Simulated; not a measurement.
**ClGeH5Sn: atomisation energy**

Wanted for ClGeH5Sn: an atomisation energy. SMILES: [Cl][GeH2][SnH3].

All numbers are computed with an electronic-structure code through its Python package. Level of theory: PBE0/def2-SVP.

### Step 1. The structure

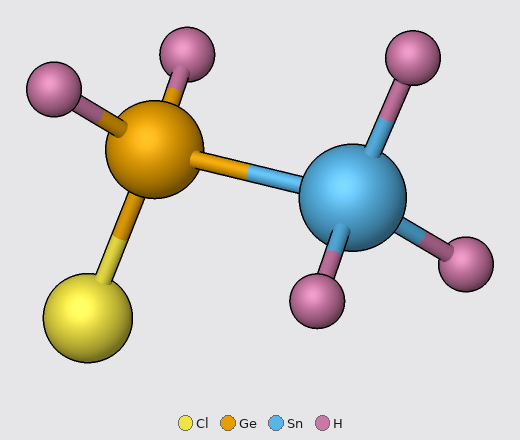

The structure that the script starts from, seen from a chosen angle (chlorine yellow, germanium amber, tin blue, hydrogen pink).

No structure file is read: the coordinates are typed or built in the script.

### Step 2. Script

run_tae.py

```python
from collections import Counter

import dft as az


def total_energy(molecule, charge=0, unpaired=0):
    calc = (
        molecule.calculation()
        .basis(gaussian="def2-SVP")
        .functional("pbe0")
    )
    if charge:
        calc = calc.charge(charge)
    if unpaired:
        calc = calc.spin("collinear", total=unpaired)
    report = calc.run(threads=1).report
    if report["published_state_doubts"]:
        print("  doubts:", report["published_state_doubts"])
    return report["free_energy_ev"]


def main() -> None:
    geometry_ang = [
        ("Cl", (-2.3175, 1.4624, -0.2848)),
        ("Ge", (-0.7261, 0.3071, -1.041)),
        ("Sn", (0.7631, -0.3931, 0.9283)),
        ("H", (-1.2054, -0.9458, -1.7427)),
        ("H", (0.1071, 1.1328, -2.0722)),
        ("H", (-0.1417, -1.3141, 2.0859)),
        ("H", (2.1522, -1.3608, 0.3464)),
        ("H", (1.4605, 1.0544, 1.7244)),
    ]
    system = az.Crystal.molecule()
    for symbol, xyz in geometry_ang:
        system = system.atom(symbol, xyz)

    unpaired = {"Cl": 1, "Ge": 2, "Sn": 2, "H": 1}
    counts = Counter(site.symbol for site in system.cartesian_sites)
    atom_energy = {s: total_energy(az.Crystal.molecule().atom(s, (0, 0, 0)), 0, unpaired[s]) for s in counts}
    whole = total_energy(system, 0, 0)
    for s, e in atom_energy.items():
        print(f"{s:2s} x{counts[s]}  {e:14.5f} eV")
    print(f"ClGeH5Sn: {whole:.5f} eV")
    split = sum(counts[s] * e for s, e in atom_energy.items()) - whole
    print(f"atomisation energy (no zero-point term): {split:.3f} eV, {split / sum(counts.values()):.3f} eV an atom")


if __name__ == "__main__":
    main()
```

### Step 3. The run

On the command line:

```bash
> python run_tae.py
```

Standard output:

```text
Cl x1    -12512.84380 eV
Ge x1    -56501.58830 eV
Sn x1     -5830.15624 eV
H  x5       -13.61361 eV
ClGeH5Sn: -74932.00481 eV
atomisation energy (no zero-point term): 19.348 eV, 2.419 eV an atom
```

Run time: 5.8 s. Hardware: 1 thread of Arm Neoverse V1, shared host; peak memory 0.29 GiB.

### Step 4. Run by run

One row for each of the 5 runs:

| run | system | unpaired or total moment | energy (eV) | <S²> | SCF cycles | CPU time (s) |
| --- | --- | --- | --- | --- | --- | --- |
| 1 | Cl | 1 | -12512.8438 | 0.75 | 13 | 0.25 |
| 2 | Ge | 2 | -56501.5883 | 2.00 | 12 | 0.4 |
| 3 | Sn | 2 | -5830.1562 | 2.00 | 22 | 0.56 |
| 4 | H | 1 | -13.6136 | 0.75 | 6 | 0.04 |
| 5 | ClGeH5Sn | not set | -74932.0048 | 0.00 | 15 | 4 |

Totals carry meaning only in balanced differences at one level of theory.

### Step 5. What came out

| quantity | value |
| --- | --- |
| atomisation energy, no zero point | 19.348 eV |
| runs compared | 5 |

**Reading.** Zero-point motion and spin-orbit terms of the atoms are left out, and both would lower it. 19.348 eV from the electronic energies, without the zero-point term. Reading the output:
- The geometry is a force-field or estimated start, not a minimum of this method, and the basis set is short of its limit. All parts are taken at fixed geometry, without zero-point energy.
- def2 sets replace the cores of elements past krypton by effective core potentials.
- The spin-orbit lowering of heavy atoms is left out.
